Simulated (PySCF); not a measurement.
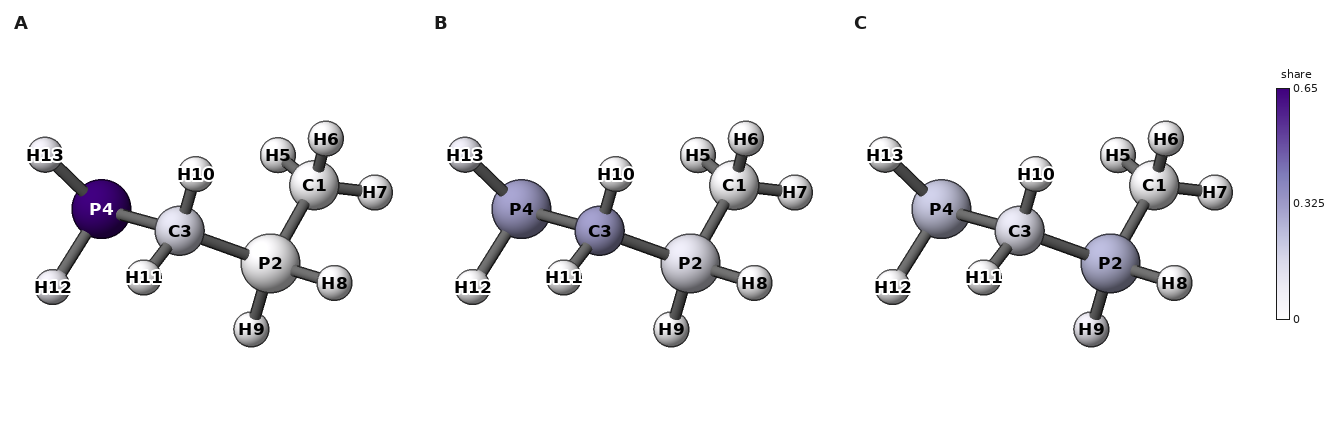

Each panel colours the atoms by their Löwdin share in one orbital (up to four of the largest shares; other atoms are shown as zero). State: charge +1, singlet. Geometry: a distorted geometry made from a computed GFN2-xTB structure, not a minimum. Method: B3LYP/def2-SVPD (PySCF 2.14.0).

The panels show the HOMO−2, HOMO, LUMO, in some order. Which is which?

A: HOMO, −11.82 eV; P4 0.65, C3 0.13, H12 0.08, H13 0.07
B: HOMO−2, −14.27 eV; C3 0.32, P4 0.31, P2 0.11, H13 0.10
C: LUMO, −5.13 eV; P2 0.25, P4 0.21, C3 0.12, H9 0.08

Run time: the TDDFT B3LYP/def2-SVPD run behind this (13 atoms in its input) took 15 s of wall time on one thread of Intel Xeon Platinum 8488C, with a peak memory of 0.7 GiB. The host was shared, so the time is rough.
